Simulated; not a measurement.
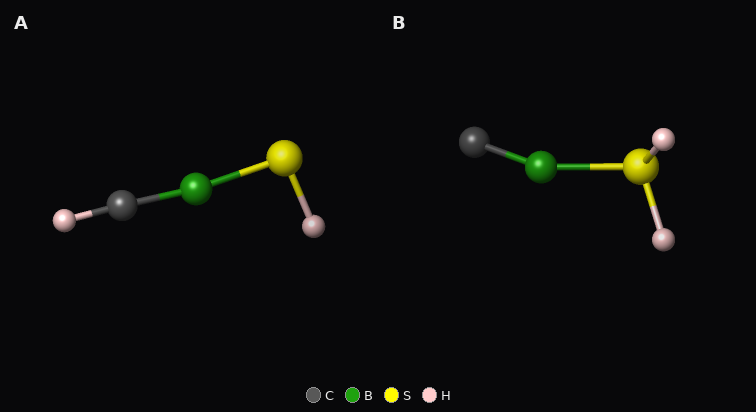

2 stationary structures of one formula. Charge +1, singlet. Geometries: PBE-D4/def2-SVP. Electronic energies: PBE-D4/def2-SVP, without zero-point energy. No frequency run is at hand to confirm each as a minimum.

> Which structure is the most stable?

A is lowest; B lies 3.745 eV above it (Cs).

Timing: of two timed runs behind this (inputs of 5 atoms), the shorter took 8.5 s of wall time and the longer 9.5 s, on 2 threads of Arm Neoverse V1. The hosts were shared, and the program was a development build.
